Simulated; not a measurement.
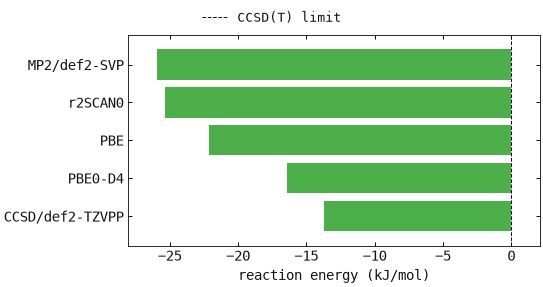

Electronic reaction energy of CBr₂Cl₂ (ClC(Cl)(Br)Br) + HF (F) → CBrCl₂F (FC(Cl)(Cl)Br) + HBr (Br) (SMILES in brackets) at several levels (functionals in def2-TZVPP unless a basis is named), isolated molecules at PBE0-D4 triple-zeta geometries, minima by their frequencies, no zero-point or thermal terms. The line is frozen-core CCSD(T) at the basis limit (MP2 extrapolated from triple and quadruple zeta, plus CCSD(T) less MP2 in a smaller set). No dispersion term is added to r2SCAN0 and PBE. The distance of MP2/def2-SVP and CCSD/def2-TZVPP to the limit includes basis error. The limit lies 9.4 kJ/mol from CCSD(T)/def2-TZVPP, so the line itself is uncertain by a part of that.

### What range do the values span, the line included?

From −26.0 kJ/mol (MP2/def2-SVP) to 0.0 kJ/mol (CCSD(T) limit).

### Give the values.

```csv
level,kJ/mol,less CCSD(T) limit
MP2/def2-SVP,−26.0,−26.0
r2SCAN0,−25.3,−25.3
PBE,−22.1,−22.1
PBE0-D4,−16.4,−16.4
CCSD/def2-TZVPP,−13.7,−13.8
CCSD(T) limit,0.0,0.0
```

Known limits of this run: no scalar relativity up to krypton; outer-core shells are correlated without core-valence functions, which makes the correlated values less sure.
